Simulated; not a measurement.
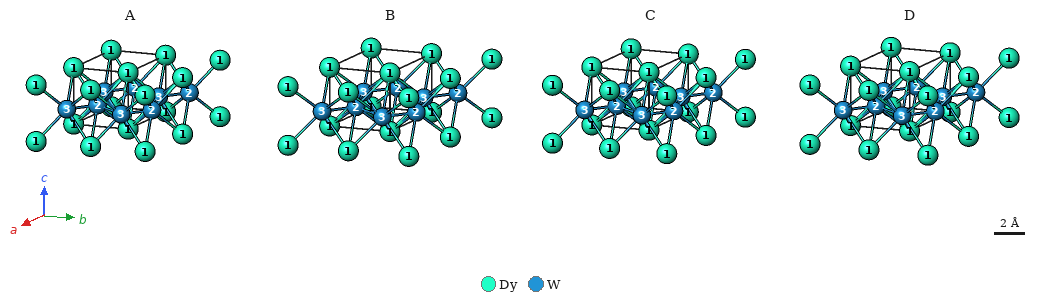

4 geometries from one relaxation of a crystal of DyW$_{2}$ (a generated structure, set up in P6/mmm) (coarse preliminary run), in shuffled order. The picture is a ball-and-stick view of the cell of the calculation, repeated 2 × 2 × 1 with one cell outlined, seen from a free direction.

The calculation used DFT PBE, scalar-relativistic, plane waves, PAW; 4f electrons in the core of a trivalent norm-conserving potential. (plane-wave cutoff 630 eV; k-point mesh 6 × 6 × 4; occupations gaussian; smearing width 0.1 eV; no spin polarisation; cell and atoms relaxed; force threshold 0.04 eV/Å; at most 70 steps)

Question: Order the frames from highest to lowest energy.

Answer: A, C, D, B. They are steps 0, 1, 2, 8, at +777 meV per atom, +195 meV per atom, +29.5 meV per atom relative to the last. No atom moves by more than 0.005 Å relative to the cell. Cell: a = b 3.819 → 4.233 Å (+10.8 %), c 4.268 → 4.430 Å (+3.8 %). Volume +27.5 %. Some distances before and after: W2–W3 2.205 → 2.444 Å, Dy1–W2 3.069 → 3.298 Å. The space group stays P6/mmm (No. 191). Over 6 accepted moves (8 points after the start) the energy falls by 777 meV per atom. All forces vanish by symmetry, so only the cell relaxes. Pressure: 56.18 GPa at the start and 0.01 GPa at the end. The SCF was repeated twice at an unchanged geometry on a basis and grid sized afresh for the cell, which shifted the energy by 9.0 meV per atom at most. Cost: 40 s on 1 thread of Intel(R) Xeon(R) Processor @ 2.70GHz, with other jobs on the host, peak memory 0.4 GiB.
